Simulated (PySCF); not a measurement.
# Run report: GeCl$_{4}$, geometry relaxation

The run: geometry relaxation of GeCl$_{4}$. Method and program: PBE0-D3(BJ)/def2-SVP geometry optimisation, gas phase (PySCF 2.14.0).

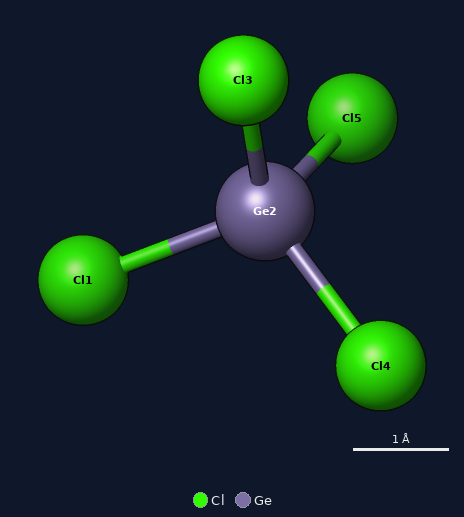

**Figure 1.** The input geometry (ball-and-stick view, seen at a tilt; atoms are numbered from 1 in the order of the input). Sticks mark near contacts.

**Input file**
```
{"job": {"xc": "PBE0", "basis": "def2-SVP", "d3": "d3bj", "grid": 1, "kind": "geom"}, "charge": 0, "multiplicity": 1}
Cl    -0.943581    -1.521013    -1.151700
Ge     0.003219     0.001547    -0.007100
Cl     2.081909    -0.422305     0.144911
Cl    -0.271558     1.883699    -0.959179
Cl    -0.852745     0.063778     1.938698
```

The first line tells a small driver script what to run in PySCF; the rest is the geometry in Å.

Launch command:
```bash
OMP_NUM_THREADS=1 python <driver script> task.json out
```

**The program's output**
```
step   0  E = -3916.28260634  max force = 0.001024
step   1  E = -3916.28261451  max force = 0.000472
step   2  E = -3916.28251362  max force = 0.001881
step   3  E = -3916.28251719  max force = 0.001430
step   4  E = -3916.28252864  max force = 0.001251
step   5  E = -3916.28254328  max force = 0.001014
step   6  E = -3916.28255976  max force = 0.000777
step   7  E = -3916.28257874  max force = 0.000542
step   8  E = -3916.28259791  max force = 0.000263
step   9  E = -3916.28260650  max force = 0.000169
step  10  E = -3916.28260681  max force = 0.000155
optimisation converged
```

**Trajectory as extended XYZ (Å, eV, eV/Å), 11 frames, from step=0 to step=10**
```
5
Properties=species:S:1:pos:R:3:forces:R:3 step=0 energy=-106567.47777
Cl   -0.9436   -1.5210   -1.1517    0.0029   0.0213   0.0418
Ge    0.0032    0.0015   -0.0071   -0.0045   0.0092  -0.0036
Cl    2.0819   -0.4223    0.1449   -0.0362   0.0289   0.0066
Cl   -0.2716    1.8837   -0.9592    0.0013  -0.0527  -0.0072
Cl   -0.8528    0.0638    1.9387    0.0366  -0.0067  -0.0376
5
Properties=species:S:1:pos:R:3:forces:R:3 step=1 energy=-106567.47799
Cl   -0.9458   -1.5271   -1.1387   -0.0038  -0.0028   0.0243
Ge    0.0031    0.0019   -0.0078   -0.0015   0.0048  -0.0051
Cl    2.0818   -0.4130    0.1440   -0.0018   0.0181   0.0014
Cl   -0.2776    1.8752   -0.9712   -0.0069  -0.0222  -0.0188
Cl   -0.8442    0.0687    1.9393    0.0139   0.0021  -0.0017
5
Properties=species:S:1:pos:R:3:forces:R:3 step=2 energy=-106567.47524
Cl   -0.9529   -1.5715   -1.0587   -0.0068  -0.0734  -0.0312
Ge    0.0031    0.0036   -0.0101    0.0090  -0.0136  -0.0026
Cl    2.0874   -0.3581    0.1320    0.0886  -0.0199  -0.0246
Cl   -0.3205    1.8242   -1.0451   -0.0300   0.0684  -0.0382
Cl   -0.7998    0.1076    1.9476   -0.0608   0.0385   0.0967
5
Properties=species:S:1:pos:R:3:forces:R:3 step=3 energy=-106567.47534
Cl   -0.9483   -1.5927   -1.0301    0.0009  -0.0629  -0.0288
Ge    0.0033    0.0036   -0.0094    0.0080  -0.0153   0.0042
Cl    2.0922   -0.3392    0.1231    0.0702  -0.0211  -0.0234
Cl   -0.3398    1.8060   -1.0702   -0.0254   0.0632  -0.0255
Cl   -0.7902    0.1280    1.9523   -0.0537   0.0362   0.0736
5
Properties=species:S:1:pos:R:3:forces:R:3 step=4 energy=-106567.47565
Cl   -0.9476   -1.5934   -1.0302    0.0024  -0.0571  -0.0246
Ge    0.0033    0.0035   -0.0092    0.0074  -0.0141   0.0046
Cl    2.0927   -0.3397    0.1223    0.0621  -0.0188  -0.0217
Cl   -0.3402    1.8063   -1.0699   -0.0236   0.0562  -0.0226
Cl   -0.7910    0.1289    1.9526   -0.0483   0.0338   0.0643
5
Properties=species:S:1:pos:R:3:forces:R:3 step=5 energy=-106567.47605
Cl   -0.9468   -1.5940   -1.0307    0.0044  -0.0493  -0.0190
Ge    0.0034    0.0034   -0.0089    0.0066  -0.0123   0.0050
Cl    2.0932   -0.3408    0.1211    0.0511  -0.0155  -0.0194
Cl   -0.3404    1.8072   -1.0691   -0.0211   0.0466  -0.0188
Cl   -0.7922    0.1299    1.9531   -0.0410   0.0306   0.0522
5
Properties=species:S:1:pos:R:3:forces:R:3 step=6 energy=-106567.47650
Cl   -0.9456   -1.5950   -1.0311    0.0062  -0.0400  -0.0124
Ge    0.0035    0.0033   -0.0084    0.0054  -0.0100   0.0051
Cl    2.0939   -0.3421    0.1196    0.0384  -0.0114  -0.0162
Cl   -0.3409    1.8080   -1.0681   -0.0180   0.0350  -0.0146
Cl   -0.7937    0.1315    1.9536   -0.0321   0.0263   0.0381
5
Properties=species:S:1:pos:R:3:forces:R:3 step=7 energy=-106567.47701
Cl   -0.9438   -1.5964   -1.0315    0.0078  -0.0279  -0.0042
Ge    0.0037    0.0031   -0.0079    0.0038  -0.0068   0.0045
Cl    2.0947   -0.3440    0.1174    0.0226  -0.0058  -0.0115
Cl   -0.3416    1.8093   -1.0665   -0.0137   0.0200  -0.0099
Cl   -0.7958    0.1337    1.9541   -0.0206   0.0204   0.0211
5
Properties=species:S:1:pos:R:3:forces:R:3 step=8 energy=-106567.47753
Cl   -0.9409   -1.5986   -1.0318    0.0078  -0.0135   0.0050
Ge    0.0039    0.0029   -0.0072    0.0015  -0.0024   0.0026
Cl    2.0956   -0.3467    0.1141    0.0055   0.0017  -0.0046
Cl   -0.3426    1.8110   -1.0640   -0.0083   0.0021  -0.0061
Cl   -0.7988    0.1371    1.9545   -0.0066   0.0122   0.0032
5
Properties=species:S:1:pos:R:3:forces:R:3 step=9 energy=-106567.47777
Cl   -0.9386   -1.6004   -1.0313    0.0057  -0.0063   0.0087
Ge    0.0040    0.0028   -0.0068    0.0000   0.0003   0.0004
Cl    2.0961   -0.3485    0.1116   -0.0014   0.0063   0.0004
Cl   -0.3435    1.8120   -1.0622   -0.0051  -0.0070  -0.0062
Cl   -0.8007    0.1398    1.9544    0.0008   0.0068  -0.0033
5
Properties=species:S:1:pos:R:3:forces:R:3 step=10 energy=-106567.47778
Cl   -0.9384   -1.6006   -1.0311    0.0048  -0.0067   0.0080
Ge    0.0040    0.0028   -0.0067   -0.0001   0.0003   0.0000
Cl    2.0960   -0.3486    0.1113   -0.0001   0.0064   0.0009
Cl   -0.3437    1.8120   -1.0621   -0.0051  -0.0064  -0.0072
Cl   -0.8007    0.1401    1.9543    0.0005   0.0065  -0.0017
```

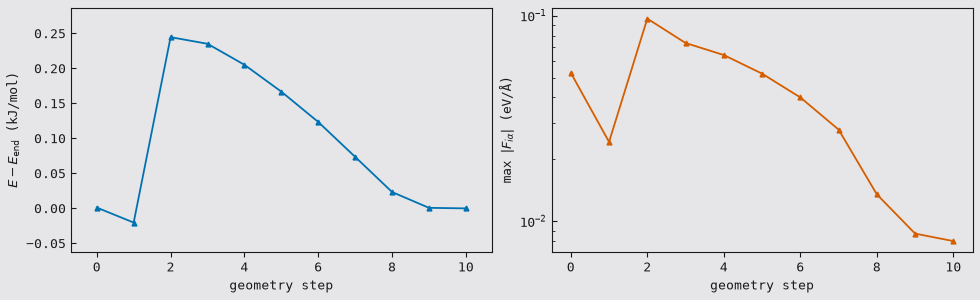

**Figure 2.** Progress of the relaxation, step by step (steps are counted from 0). The largest moves after the best rigid fit, 0.012 Å, are those of Cl1 and Cl5. By element the largest moves are Cl 0.012 Å, Ge 0.002 Å. The energy falls by next to nothing (0.0 kJ/mol) in 10 geometry steps. The largest force component goes from 0.053 to 0.008 eV/Å. (Atoms are counted from 1 in the order of the input.)

**Results in brief**

- outcome: converged
- total energy: −3916.282607 hartree
- dipole moment: 0.01 D
- point group: Td
- hardware: 1 CPU thread, shared host
- wall time: 80 s
- peak memory: 0.44 GiB

Hardware: one thread of Arm Neoverse N1. The machine was shared with other jobs.
